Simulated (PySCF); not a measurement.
C2H5NO: geometry relaxation

- system: C2H5NO, SMILES CO[C]N
- method: PBE0-D3(BJ)/def2-SVP geometry optimisation, gas phase (PySCF 2.14.0)

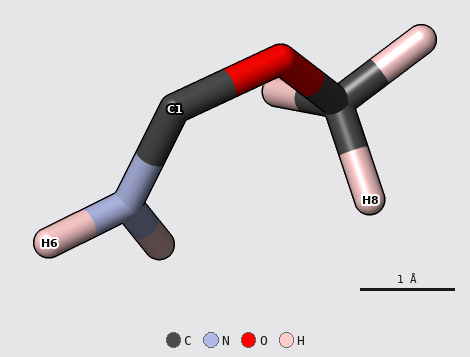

Figure 1. The structure as given in the input (stick view, seen at a tilt; atoms are numbered from 1 in the order of the input).

**The input**
```
{"job": {"xc": "PBE0", "basis": "def2-SVP", "d3": "d3bj", "grid": 2, "kind": "geom", "shake": 0.01}, "charge": 0, "multiplicity": 1}
C      0.874287     0.164402     1.122963
N      1.505113    -0.098020    -0.000436
O     -0.465867     0.258258     1.062235
C     -1.188140     0.053099    -0.118921
H      1.091403    -0.271858    -0.923596
H      2.509352    -0.143237     0.040259
H     -1.069989    -0.963906    -0.502345
H     -0.950931     0.789970    -0.890021
H     -2.260980     0.188144     0.201314
```

The first line tells a small driver script what to run in PySCF; the rest is the geometry in Å.

Run on 1 CPU thread, shared host.

Run as:
```bash
OMP_NUM_THREADS=1 python <driver script> task.json out
```

**Log**
```
step   0  E = -208.72790516  max force = 0.030077
step   1  E = -208.73031416  max force = 0.010919
step   2  E = -208.73048256  max force = 0.003639
step   3  E = -208.73050440  max force = 0.001981
step   4  E = -208.73052504  max force = 0.000541
step   5  E = -208.73052593  max force = 0.000209
optimisation converged
```

**Trajectory as extended XYZ (Å, eV, eV/Å), 6 frames, from step=0 to step=5**
```
9
Properties=species:S:1:pos:R:3:forces:R:3 step=0 energy=-5679.77560
C     0.8743    0.1644    1.1230   -0.6066   0.4056   1.1176
N     1.5051   -0.0980   -0.0004   -0.5104  -0.1668  -0.7719
O    -0.4659    0.2583    1.0622    1.4589  -0.1476   0.1632
C    -1.1881    0.0531   -0.1189   -1.5466   0.1394   0.5155
H     1.0914   -0.2719   -0.9236    0.0124   0.0495   0.0411
H     2.5093   -0.1432    0.0403    0.2308  -0.0520   0.0349
H    -1.0700   -0.9639   -0.5023    0.0754  -0.3044  -0.2174
H    -0.9509    0.7900   -0.8900    0.0971   0.2113  -0.3074
H    -2.2610    0.1881    0.2013    0.7890  -0.1352  -0.5756
9
Properties=species:S:1:pos:R:3:forces:R:3 step=1 energy=-5679.84115
C     0.8667    0.1727    1.1420    0.3362  -0.0709  -0.1287
N     1.4378   -0.1416   -0.0211    0.1709   0.0185   0.1492
O    -0.4447    0.2861    1.0799   -0.5302   0.0592   0.0131
C    -1.2024    0.0909   -0.1112    0.5615  -0.0723  -0.1545
H     0.9753   -0.2907   -0.9170   -0.0561  -0.0166  -0.0772
H     2.4443   -0.2440   -0.0214   -0.0467   0.0086  -0.0185
H    -1.0717   -0.9315   -0.5110   -0.0192   0.0611   0.0197
H    -0.9273    0.8250   -0.8914   -0.0259  -0.0541   0.0533
H    -2.2446    0.2332    0.1521   -0.3905   0.0664   0.1434
9
Properties=species:S:1:pos:R:3:forces:R:3 step=2 energy=-5679.84573
C     0.8667    0.1675    1.1378    0.1834   0.0058   0.0202
N     1.4488   -0.1424   -0.0207   -0.1871   0.0334   0.0748
O    -0.4519    0.2842    1.0789   -0.0380  -0.0339  -0.0790
C    -1.2037    0.0902   -0.1129   -0.0126   0.0175   0.0476
H     0.9838   -0.2937   -0.9174    0.0176  -0.0061  -0.0356
H     2.4550   -0.2369   -0.0209   -0.0054  -0.0044   0.0099
H    -1.0809   -0.9317   -0.5111   -0.0113  -0.0021   0.0026
H    -0.9277    0.8214   -0.8922   -0.0096   0.0021  -0.0013
H    -2.2569    0.2412    0.1595    0.0631  -0.0124  -0.0392
9
Properties=species:S:1:pos:R:3:forces:R:3 step=3 energy=-5679.84633
C     0.8691    0.1701    1.1435   -0.0069  -0.0078  -0.0542
N     1.4349   -0.1403   -0.0209    0.0625  -0.0069  -0.0089
O    -0.4513    0.2843    1.0837   -0.0591  -0.0042  -0.0138
C    -1.1939    0.0891   -0.1125   -0.1019   0.0318   0.0969
H     0.9684   -0.2911   -0.9181    0.0016   0.0083   0.0424
H     2.4404   -0.2386   -0.0272    0.0225  -0.0040  -0.0089
H    -1.0690   -0.9327   -0.5093   -0.0057  -0.0151  -0.0018
H    -0.9150    0.8200   -0.8902   -0.0015   0.0130  -0.0118
H    -2.2502    0.2392    0.1520    0.0885  -0.0151  -0.0400
9
Properties=species:S:1:pos:R:3:forces:R:3 step=4 energy=-5679.84689
C     0.8696    0.1699    1.1408    0.0045  -0.0042  -0.0102
N     1.4409   -0.1405   -0.0208    0.0030   0.0024   0.0063
O    -0.4514    0.2832    1.0815   -0.0223  -0.0023  -0.0134
C    -1.1987    0.0895   -0.1117    0.0278   0.0037   0.0226
H     0.9756   -0.2912   -0.9178   -0.0039  -0.0011   0.0030
H     2.4468   -0.2389   -0.0244    0.0023   0.0015  -0.0027
H    -1.0765   -0.9327   -0.5092   -0.0007  -0.0039  -0.0030
H    -0.9215    0.8205   -0.8907    0.0011   0.0008  -0.0052
H    -2.2515    0.2401    0.1532   -0.0118   0.0030   0.0025
9
Properties=species:S:1:pos:R:3:forces:R:3 step=5 energy=-5679.84692
C     0.8695    0.1689    1.1412    0.0107   0.0049   0.0010
N     1.4405   -0.1403   -0.0206   -0.0084   0.0017   0.0019
O    -0.4517    0.2822    1.0819   -0.0082  -0.0072  -0.0080
C    -1.1978    0.0894   -0.1115    0.0080   0.0030   0.0105
H     0.9727   -0.2917   -0.9162    0.0058  -0.0003  -0.0028
H     2.4467   -0.2366   -0.0266   -0.0021  -0.0018   0.0006
H    -1.0768   -0.9332   -0.5089   -0.0017  -0.0007  -0.0011
H    -0.9189    0.8197   -0.8907   -0.0003  -0.0008  -0.0020
H    -2.2510    0.2415    0.1522   -0.0037   0.0012  -0.0001
```

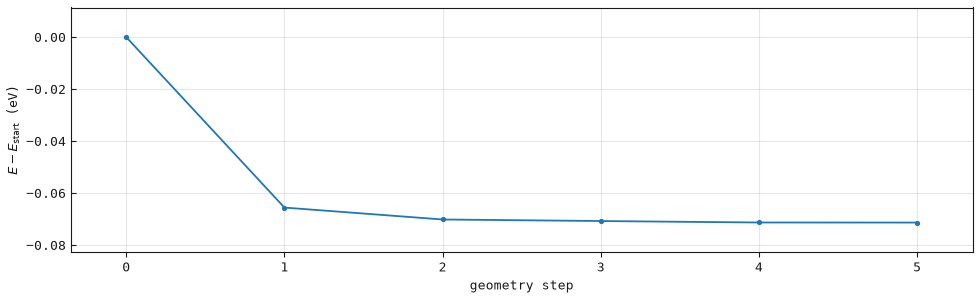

Figure 2. Progress of the relaxation, step by step (steps are counted from 0).

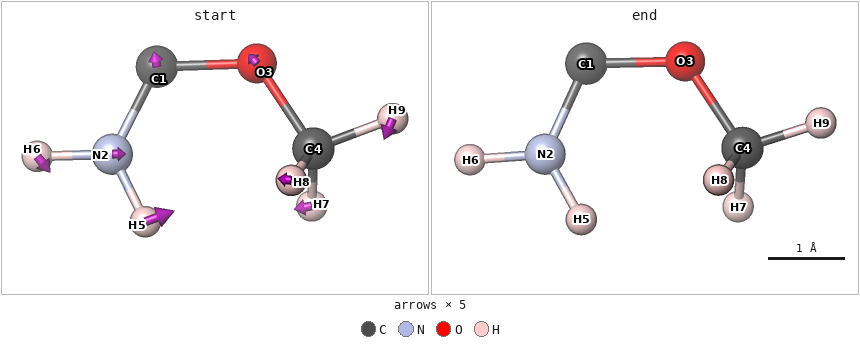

Figure 3. Before (left) and after (right) the relaxation, at one scale (ball-and-stick view, seen at a tilt). The pink arrows give the displacements, magnified 5 times. The energy falls by 0.071 eV in 5 geometry steps. The largest force component goes from 1.5 to 0.011 eV/Å. H5 moves most after the best rigid fit: 0.085 Å. Largest moves by element: H 0.085 Å, C 0.043 Å, N 0.037 Å, O 0.036 Å. Among the contacts that change: C4–H9 1.128 → 1.096 Å, O3–C4 1.400 → 1.421 Å, C1–O3 1.345 → 1.327 Å, C1–N2 1.315 → 1.331 Å. Among the angles that change: O3–C4–H9 103.5° → 106.5°, N2–C1–O3 117.0° → 114.1°. (Atoms are counted from 1 in the order of the input.)

**Summary**

- outcome: converged
- total energy: −208.730526 hartree
- dipole moment: 4.40 D
- point group: Cs
- wall time: 27 s
- peak memory: 0.43 GiB

Hardware: one thread of Arm Neoverse N1. The machine was shared with other jobs.
